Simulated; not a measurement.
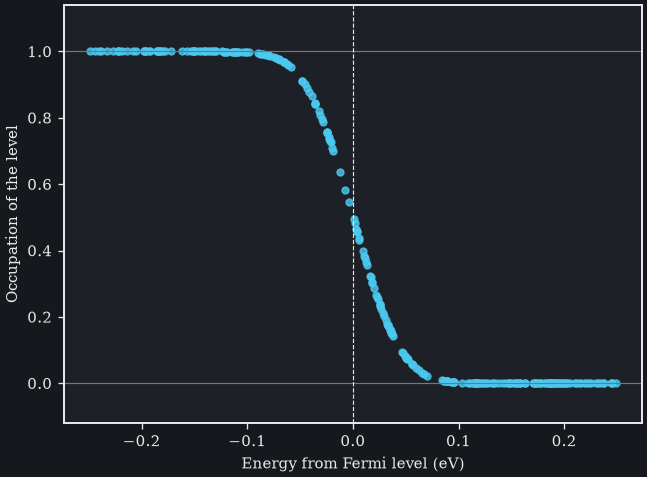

Occupations of the one-electron levels of the k mesh against their energy, from a run on PmC, space group Pm-3m, 2 atoms in the cell, with the program.

**Which smearing scheme was used (Fermi-Dirac, Gaussian, Methfessel-Paxton or cold), and about what width?**

Gaussian smearing with a width of 0.05 eV. The occupations stay between 0 and 1 and die off fast, as an error function; the slope at the Fermi level is 1/(√π × width).

Cost: the run behind this (2 atoms in its input) took 80 s on 2 threads of Arm Neoverse V1, with a peak memory of 0.76 GiB. The host was shared with other jobs. The program was a development build.
